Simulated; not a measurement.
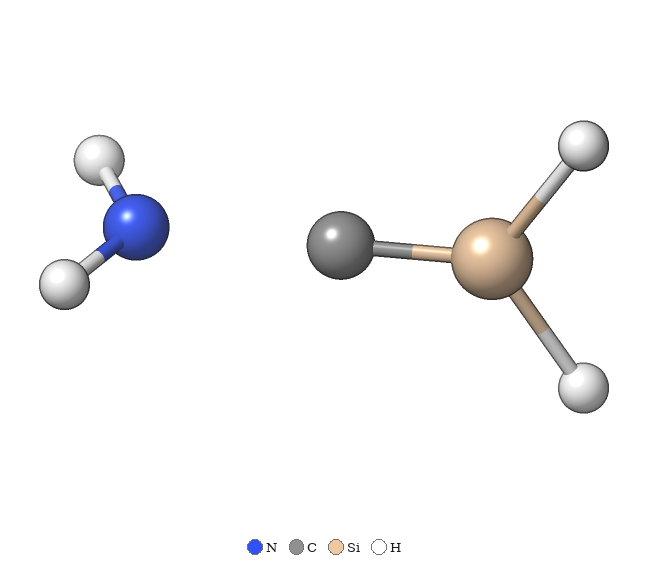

Starting geometry of the run.

Input file:

```yaml
crystal:
  periodic: [false, false, false]
  atoms:
    - {symbol: N, position_ang: [1.274748, 0.080128, 0.746126]}
    - {symbol: C, position_ang: [-0.189718, -0.011948, -0.111137]}
    - {symbol: Si, position_ang: [-1.270139, -0.079851, -0.743467]}
    - {symbol: H, position_ang: [-1.752062, 0.992718, -1.539547]}
    - {symbol: H, position_ang: [-2.095951, -1.234620, -0.712735]}
    - {symbol: H, position_ang: [1.217588, 0.442297, 1.697948]}
    - {symbol: H, position_ang: [2.108420, -0.233188, 0.248909]}
basis:
  gaussian: {orbitals: def2-SVP}
total_charge: 1
hamiltonian: {xc: pbe, dispersion: d4}
relax: {f_tol: 0.03, max_steps: 250}
```

Command:

```sh
dft run in.yaml --threads 2 --pin off --events-out ev --progress --plain --max-ram 4352MiB
```

What the program printed (its end):

```
mean field -10448.51570855 eV, -383.9758700311 hartree, gradient 1.8e-5 eV, S^2 0.000000; 1 other end points of the search recorded, 0 dependent functions left out
the calculation of the forces begins
reference -10448.51573832 eV, -383.9758711248 hartree; 15, 15 occupied and 51, 51 virtual orbitals, 758 factors
Total energy: -10448.60494485 eV, -383.9791494044 hartree
Atom 0 at     1.183395     0.074089     0.692824 Å, force    -0.015928     0.000352    -0.016770 eV/Å
Atom 1 at     0.089946     0.005401     0.052492 Å, force    -0.005389    -0.001868    -0.001120 eV/Å
Atom 2 at    -1.394940    -0.087733    -0.816127 Å, force     0.013783     0.003837     0.006348 eV/Å
Atom 3 at    -1.766830     1.115680    -1.603877 Å, force     0.003184    -0.000706    -0.000911 eV/Å
Atom 4 at    -2.148273    -1.361575    -0.687833 Å, force     0.000007    -0.001352     0.003987 eV/Å
Atom 5 at     1.238054     0.430999     1.668263 Å, force     0.011955    -0.011084    -0.009587 eV/Å
Atom 6 at     2.091535    -0.221325     0.280356 Å, force    -0.007613     0.010822     0.018053 eV/Å
Dipole moment:     0.338194     0.021495     0.198021 e Å
```

Time and hardware: the run behind this (7 atoms in its input) took 38 s of wall time on 2 threads of Intel Xeon at 2.5 GHz. The host was shared, so the time is rough. The program was a development build.
